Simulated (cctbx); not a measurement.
# Bonding in the diffraction of HfTe₂

HfTe₂ (space group P3̄m1, No. 164), with a = 3.962 Å and c = 7.247 Å. Static structure factors of the conventional cell, from a PBE density from GPAW (a 450 eV cutoff and 7 × 7 × 3 k-points), are set against those of free spherical atoms at the same places. The geometry is the one relaxed with PBE. The right panel gives the relative changes of the structure factors for X-rays and for electrons, without the weakest reflections.

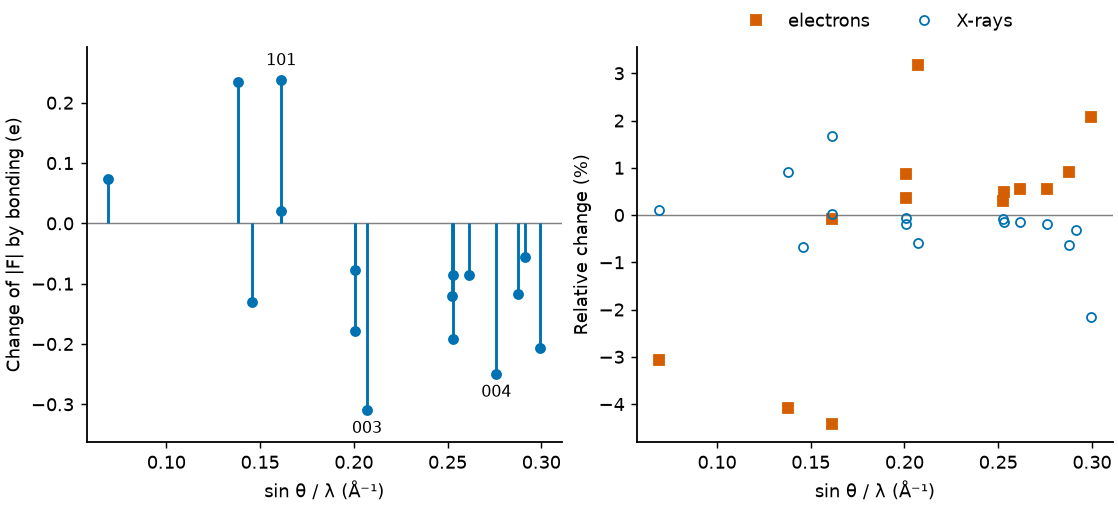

Among the reflections shown the largest change is on 003: |F| goes from 52.86 to 52.55 e, a change of −0.6 %. Electrons feel the nuclei and the electrons together, and at low angles the two nearly cancel, so the same change of density weighs more: for electrons the structure factor of 101 changes by −4.4 %, for X-rays by 1.7 %.

| reflection | d (Å) | free atoms (e) | crystal (e) | change (e) |
| --- | --- | --- | --- | --- |
| 001 | 7.247 | 72.75 | 72.82 | 0.073 |
| 002 | 3.623 | 26.07 | 26.31 | 0.235 |
| 100 | 3.432 | 19.42 | 19.29 | −0.131 |
| 101 | 3.101 | 14.24 | 14.48 | 0.238 |
| 1 0 −1 | 3.101 | 138.57 | 138.59 | 0.020 |
| 102 | 2.491 | 97.93 | 97.75 | −0.179 |
| 1 0 −2 | 2.491 | 106.61 | 106.53 | −0.077 |
| 003 | 2.416 | 52.86 | 52.55 | −0.309 |

Values given without a source come from calculations.

Measured cost of this study's runs, whether or not they are used above (HfTe2), on shared hosts:

| program | run | level | atoms | k-mesh | cutoff | hardware | wall time |
| --- | --- | --- | --- | --- | --- | --- | --- |
| GPAW | SCF and density | PBE | 3 | 7×7×3 | 450 eV | 4 MPI ranks of Intel Xeon Platinum 8488C (Sapphire Rapids) | 6.8 s |
| cctbx | structure factors | – | – | – | – | 1 thread of Intel Xeon Platinum 8488C (Sapphire Rapids) | 0.71 s |

Each time is that of one step. Some steps read the files of earlier runs, which need not all be listed here.
